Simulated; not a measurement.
# The potential across 1T-HfS₂ monolayer

1T-HfS₂ monolayer between vacuum on both sides (PBE-D3(BJ), 18 × 18 k-points in the plane). The curve is the electrostatic potential energy of an electron, averaged over planes parallel to the surface; zero is the valence edge.

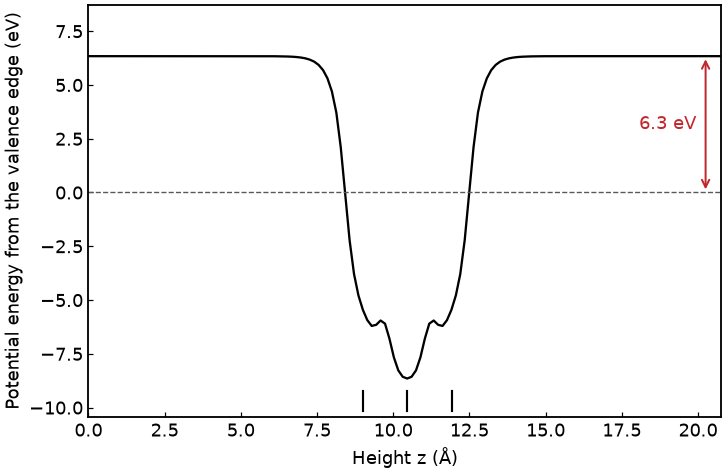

Away from the layers the potential is flat, and its height above the valence edge is the ionisation energy: 6.3 eV on both faces. The ticks at the foot mark the three atomic layers, 2.9 Å from the first to the last. Near the atoms the curve depends on how their cores are smoothed; only its flat parts count here. PBE puts the valence edge too high as a rule, so measured ionisation energies tend to be larger.

Values given without a source come from calculations.

Run time: 19 s on 2 threads of Arm Neoverse V1, shared host (SCF, bands and DOS, PBE-D3(BJ), HfS2, 3 atoms, k-mesh 18×18×1, cutoff 420 eV).
